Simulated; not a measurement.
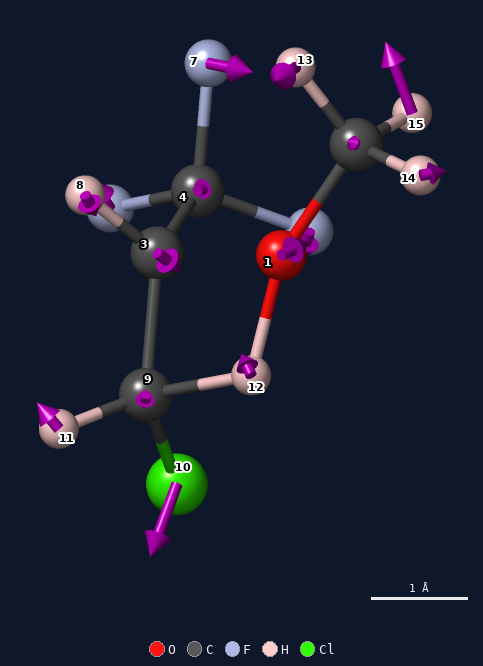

A constrained relaxation of C$_{4}$H$_{6}$ClF$_{3}$O. The starting structure is drawn; purple arrows show the displacements, magnified 10 times. The two geometries are superimposed by the best rigid fit.

The picture is a ball-and-stick view, seen from a free direction.

The reaction that was planned forms O1–H12 and breaks O1–C3, C9–H12 (atoms numbered from 1 in input order).

Method: RKS PBE0-D4/def2-SVP. (held fixed: the distance between atoms 1 (O) and 12 (H), the distance between atoms 1 (O) and 3 (C), the distance between atoms 9 (C) and 12 (H), counting from 1; force threshold 0.08 eV/Å; at most 120 steps)

### What happened in the run?

The atom that moves furthest after the best rigid fit is the Cl atom (0.085 Å). Largest moves by element: Cl 0.085 Å, H 0.081 Å, F 0.056 Å, O 0.044 Å, C 0.042 Å. Among the contacts that change: C–O 1.436 → 1.418 Å, C–H 1.082 → 1.095 Å, C–F 1.337 → 1.329 Å, C–F 1.348 → 1.343 Å. Among the angles between lasting bonds that change: C–C–H 80.4° → 78.4°. The optimiser took 4 steps. The run took about 10 s of wall time on a shared GPU.

Hardware: one NVIDIA H100 GPU, with 2 threads (processor not recorded). The GPU was shared with other jobs. The program was a development build.
